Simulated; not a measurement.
# C6H12 (2,3-dimethyl-1-butene): HF/STO-3G

Aim: the electronic atomisation energy of C6H12 (2,3-dimethyl-1-butene) at HF/STO-3G, from 3 runs. 

The calculation is run with an electronic-structure code.

14 further runs of the same task are left out: 14 set aside as unsound or not needed.

### 1 The system as given

The species is C6H12 (18 atoms), meant as a singlet with charge 0. SMILES: `C=C(C)C(C)C`. Geometry: relaxed at PBE0-D4/def2-TZVP. This is one conformer, not always the lowest.

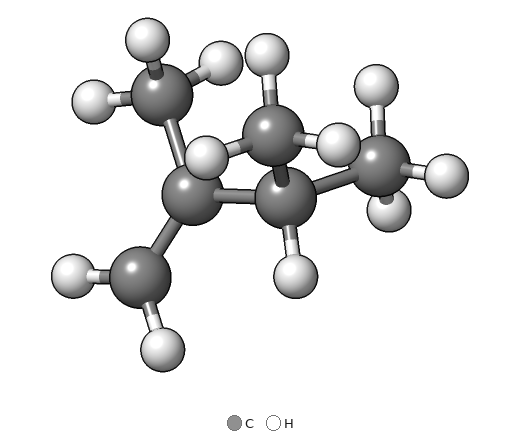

Viewed from a chosen angle; carbon grey, hydrogen white.

### 2 A single-point energy at HF/STO-3G

File input.yaml:

```yaml
crystal:
  periodic: [false, false, false]
  atoms:
    - {symbol: C, position_ang: [-0.854110, -1.757680, 0.913020]}
    - {symbol: C, position_ang: [-0.088500, -0.734200, 0.547270]}
    - {symbol: C, position_ang: [1.251990, -0.501070, 1.172330]}
    - {symbol: C, position_ang: [-0.547120, 0.233270, -0.517220]}
    - {symbol: C, position_ang: [0.365410, 0.208360, -1.740940]}
    - {symbol: C, position_ang: [-0.683690, 1.654350, 0.023340]}
    - {symbol: H, position_ang: [-1.825860, -1.925650, 0.460570]}
    - {symbol: H, position_ang: [-0.536660, -2.461240, 1.675310]}
    - {symbol: H, position_ang: [1.298630, 0.475830, 1.662710]}
    - {symbol: H, position_ang: [2.049800, -0.516180, 0.423850]}
    - {symbol: H, position_ang: [1.474320, -1.264540, 1.918470]}
    - {symbol: H, position_ang: [-1.540990, -0.099640, -0.835970]}
    - {symbol: H, position_ang: [-0.040770, 0.843910, -2.531990]}
    - {symbol: H, position_ang: [0.469000, -0.804210, -2.137250]}
    - {symbol: H, position_ang: [1.364340, 0.583160, -1.502310]}
    - {symbol: H, position_ang: [-1.333150, 1.684020, 0.901120]}
    - {symbol: H, position_ang: [0.287550, 2.069250, 0.305800]}
    - {symbol: H, position_ang: [-1.110220, 2.312250, -0.738120]}
basis:
  gaussian:
    orbitals: STO-3G
hamiltonian:
  xc: hf
accuracy: high
output:
  orbitals: {seedname: orbitals}
```

Run with:

```bash
$ dft run input.yaml --threads 1 --pin off --max-ram 3480MiB --events-out events.jsonl --progress --plain --runs-dir runs
```

Log:

```text
Warning: RAYON_NUM_THREADS=1 ignored (pool sized by the plan → 1); use --threads N
Functional definition: HF
  name "HF"
  exchange = exact_x
  correlation = 0
990 factors; integrals over basis functions are off by at most 4.3e-9 eV
mean field evaluation 1: about -6295.2372 eV, gradient 1.7e1 eV
mean field evaluation 2: about -6295.6140 eV, gradient 1.7e1 eV
mean field evaluation 4: about -6296.7158 eV, gradient 2.1e0 eV
mean field evaluation 8: about -6296.7279 eV, gradient 3.6e-6 eV
mean field -6296.72785492 eV, -231.4004805930 hartree, gradient 6.5e-8 eV, S^2 0.000000; 0 other end points of the search recorded, 0 dependent functions left out
reference -6296.72785492 eV, -231.4004805930 hartree; 24, 24 occupied and 18, 18 virtual orbitals, 990 factors
Total energy: -6296.72785492 eV, -231.4004805930 hartree
```

Wall time 0.7 s (1 thread of Arm Neoverse V2, shared host); peak memory 0.095 GiB.

### 3 The C atom at the same level

File input.yaml:

```yaml
basis:
  gaussian:
    orbitals: STO-3G
crystal:
  periodic: [false, false, false]
  atoms:
    - {symbol: C, position_ang: [0.000000, 0.000000, 0.000000]}
magnetization:
  spin_polarized: true
  initial_magnetization: 2
hamiltonian:
  xc: hf
accuracy: high
```

Run the same way, it converges to -37.19839 Eh (log not shown).

### 4 The H atom

File input.yaml:

```yaml
crystal:
  periodic: [false, false, false]
  atoms:
    - {symbol: H, position_ang: [0.000000, 0.000000, 0.000000]}
basis:
  gaussian:
    orbitals: STO-3G
magnetization:
  spin_polarized: true
  initial_magnetization: 1
hamiltonian:
  xc: hf
accuracy: high
```

Run with:

```bash
$ dft run input.yaml --threads 1 --pin off --max-ram 3480MiB --events-out events.jsonl --progress --plain --runs-dir runs
```

Log:

```text
Warning: RAYON_NUM_THREADS=1 ignored (pool sized by the plan → 1); use --threads N
[... 4 set-up lines as earlier in the session ...]
1 factors; integrals over basis functions are off by at most 4.6e-10 eV
mean field evaluation 1: about -12.6963 eV, gradient 0.0e0 eV
mean field evaluation 2: about -12.6963 eV, gradient 0.0e0 eV
mean field -12.69633895 eV, -0.4665818504 hartree, gradient 0.0e0 eV, S^2 0.750000; 0 other end points of the search recorded, 0 dependent functions left out
reference -12.69633895 eV, -0.4665818504 hartree; 1, 0 occupied and 0, 1 virtual orbitals, 1 factors
Total energy: -12.69633895 eV, -0.4665818504 hartree
```

Run time: 0.02 s. Hardware: 1 thread of Arm Neoverse V2, shared host.

### 5 Summary of results

Level: HF/STO-3G.

| quantity | value |
| --- | --- |
| molecule: total energy | -231.40048 Eh |
| molecule: HOMO energy | -7.95 eV |
| molecule: LUMO energy | 8.81 eV |
| molecule: HOMO–LUMO gap | 16.76 eV |
| C atom: total energy | -37.19839 Eh |
| C atom: ⟨S²⟩ | 2.000 |
| H atom: total energy | -0.46658 Eh |
| H atom: ⟨S²⟩ | 0.750 |
| electronic atomisation energy | 71.053 eV |

In words: Taking the molecule apart into free atoms costs 71.05 eV (6856 kJ/mol), before zero-point energy and without spin-orbit coupling. Hartree–Fock lacks the correlation of the bonding pairs, which as a rule makes this value much too low; in minimal bases other errors can mask that. In a minimal basis such a difference can be off by several eV, whatever the method.
